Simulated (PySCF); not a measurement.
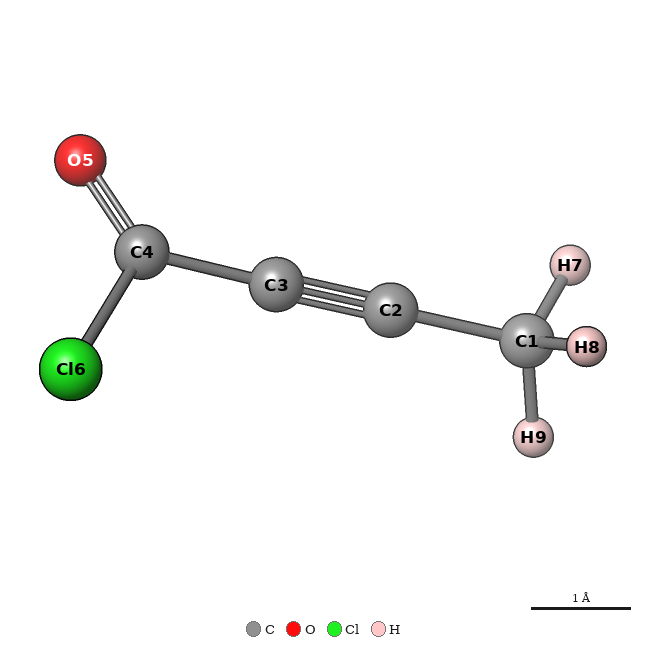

Orthographic view. Atoms fade into the background with distance from the viewer. Computed geometry: PBE0-D3(BJ)/def2-SVP optimisation. No frequency run is at hand to confirm it as a minimum.

Write a MOL file (V2000) with the atoms in numerical order, bonds sorted by atom number with the orders drawn, and coordinates in the frame of the picture: x right, y up, z towards the viewer, origin at the mean position.

```
C4H3ClO
                    3D

  9  8  0  0  0  0  0  0  0  0999 V2000
    1.7600   -0.3400   -0.4500 C   0  0  0  0  0  0  0  0  0  0  0  0
    0.3800   -0.0300   -0.1300 C   0  0  0  0  0  0  0  0  0  0  0  0
   -0.7800    0.2300    0.1400 C   0  0  0  0  0  0  0  0  0  0  0  0
   -2.1300    0.5600    0.4400 C   0  0  0  0  0  0  0  0  0  0  0  0
   -2.7600    1.4900    0.0400 O   0  0  0  0  0  0  0  0  0  0  0  0
   -2.8600   -0.6300    1.5600 Cl  0  0  0  0  0  0  0  0  0  0  0  0
    2.2000    0.4300   -1.1100 H   0  0  0  0  0  0  0  0  0  0  0  0
    2.3600   -0.4000    0.4700 H   0  0  0  0  0  0  0  0  0  0  0  0
    1.8200   -1.3100   -0.9600 H   0  0  0  0  0  0  0  0  0  0  0  0
  1  2  1  0
  1  7  1  0
  1  8  1  0
  1  9  1  0
  2  3  3  0
  3  4  1  0
  4  5  2  0
  4  6  1  0
M  END
```

Timing: the PBE0-D3(BJ)/def2-SVP geometry optimisation behind this (9 atoms in its input) took 33 s of wall time on one thread of Intel Xeon Platinum 8259CL, with a peak memory of 0.43 GiB. The host was shared with other jobs.
